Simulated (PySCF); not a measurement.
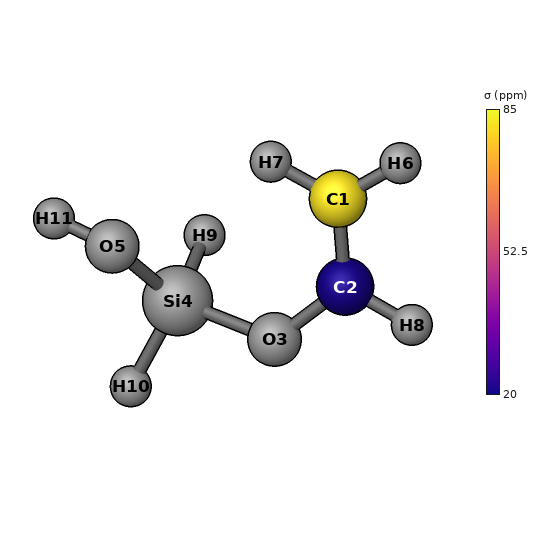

Atoms are coloured by their isotropic NMR shieldings (C only, the others grey). The computed structure is the end point of a PBE0-D3(BJ)/def2-SVP optimisation. No frequency run is at hand to confirm it as a minimum. Method: GIAO ωB97X-D/pcSseg-2 NMR shielding, non-relativistic, gas phase (PySCF 2.14.0).

Give the isotropic NMR shieldings of the C atoms atom by atom.

| atom | σ (ppm) |
| --- | --- |
| C1 | 81.7 |
| C2 | 21.1 |

Timing: the wB97X-D/pcSseg-2 NMR shielding run behind this (11 atoms in its input) took 30 s of wall time on one thread (processor not recorded).
